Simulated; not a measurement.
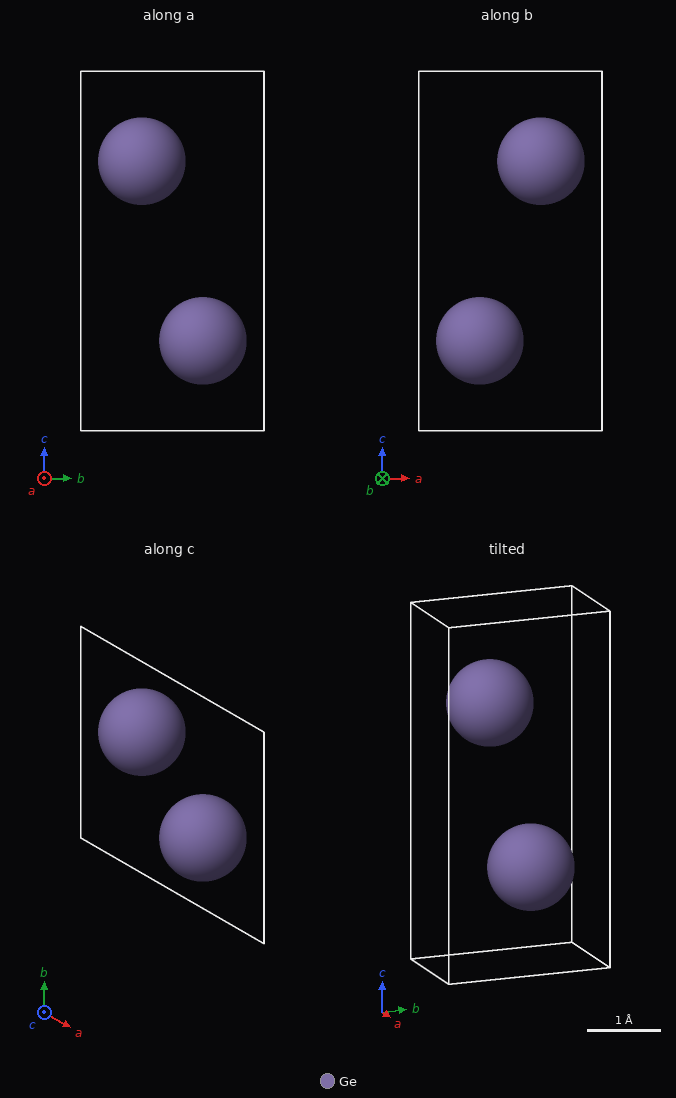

A spheres-only rendering, viewed along the a axis, along the b axis, along the c axis and slightly off an axis. The wireframe shows the conventional unit cell.

Lattice parameters: a = 2.916 Å, b = 2.916 Å, c = 4.951 Å, α = 90.00°, β = 90.00°, γ = 120.00°.

### Reconstruct the structure as a table of Wyckoff sites.

Space group P6_3/mmc (No. 194).
```json
{"atom": "Ge", "site": "2c", "x": "0.3333", "y": "0.6667", "z": "0.2500"}
```

Starting structure: a structure type filled with this element by a generator (whether the element takes this form wasn't checked). The cell was then strained or its atoms displaced on purpose. A calculation with the program used it as input.

At this level of theory the cell isn't at rest (compressed, at 5 GPa), so its distances can differ from those at equilibrium, the more so the softer the solid.

The run behind this (2 atoms in its input) took 10 s of wall time on one thread of Arm Neoverse N1, with a peak memory of 0.37 GiB. The host was shared, and the program was a development build.
